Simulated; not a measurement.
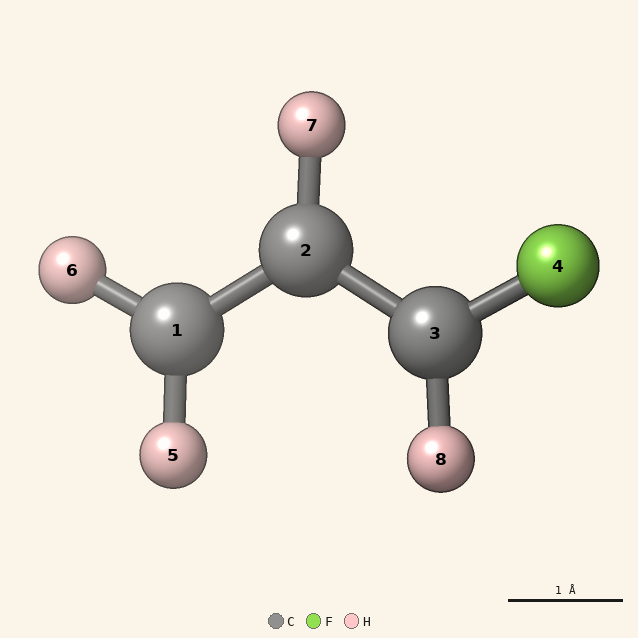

Orthographic view. Distant atoms are faded towards the background colour. Charge +1, singlet. The geometry was computed by an optimisation with PBE-D4/def2-SVP. No frequency run is at hand to confirm it as a minimum.

Write a Z-matrix (Å, degrees) in the order of the atom numbers, with these reference atoms: 2 to 1; 3 to 2, 1; 4 to 3, 2, 1; 5 to 1, 2, 3; 6 to 1, 5, 2; 7 to 2, 1, 6; 8 to 3, 4, 2.

```
C  
C    1   1.378
C    2   1.404   1   118.0
F    3   1.277   2   120.8   1  -179.9
H    1   1.105   2   121.9   3     0.0
H    1   1.104   5   117.2   2  -179.9
H    2   1.104   1   122.8   6     0.0
H    3   1.111   4   114.6   2   180.0
```

Cost: the calculation behind this (8 atoms in its input) needed 20 s of wall time on 2 threads of Arm Neoverse N1. The host was shared with other jobs. The program was a development build.
